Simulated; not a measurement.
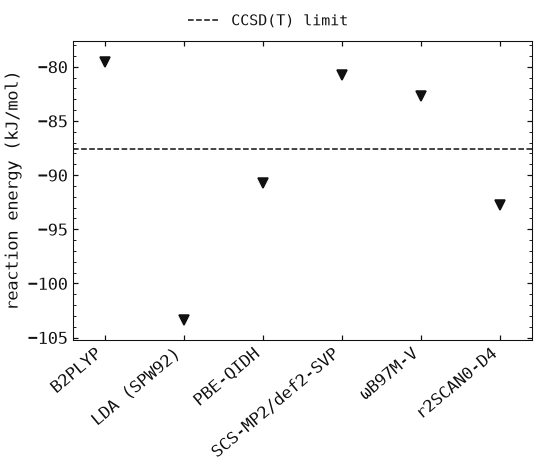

Electronic reaction energy of AlBH₂F₂ (F[B](F)[AlH2]) + CH₆Si₂ (C1[SiH2][SiH2]1) → CH₇AlSi₂ ([AlH2][SiH]1C[SiH2]1) + BHF₂ (FBF) (SMILES in brackets) at several levels (functionals in def2-TZVPP unless a basis is named), isolated molecules at PBE0-D4 triple-zeta geometries, minima by their frequencies, no zero-point or thermal terms. The line is frozen-core CCSD(T) at the basis limit (MP2 extrapolated from triple and quadruple zeta, plus CCSD(T) less MP2 in a smaller set). B2PLYP and PBE-QIDH hold a correlation term that converges slowly with the basis, so part of the distance to the limit is basis error. No dispersion term is added to B2PLYP and PBE-QIDH. The distance of SCS-MP2/def2-SVP to the limit includes basis error.

Which level comes closest to the line (CCSD(T) limit), and which misses most?

Closest PBE-QIDH (−90.8 kJ/mol), against −87.6 kJ/mol; farthest LDA (SPW92) (−103.3 kJ/mol).

Give the values.

```tsv
level	kJ/mol	less CCSD(T) limit
B2PLYP	−79.5	8.1
LDA (SPW92)	−103.3	−15.7
PBE-QIDH	−90.8	−3.1
SCS-MP2/def2-SVP	−80.8	6.9
ωB97M-V	−82.7	4.9
r2SCAN0-D4	−92.7	−5.1
CCSD(T) limit	−87.6	0.0
```
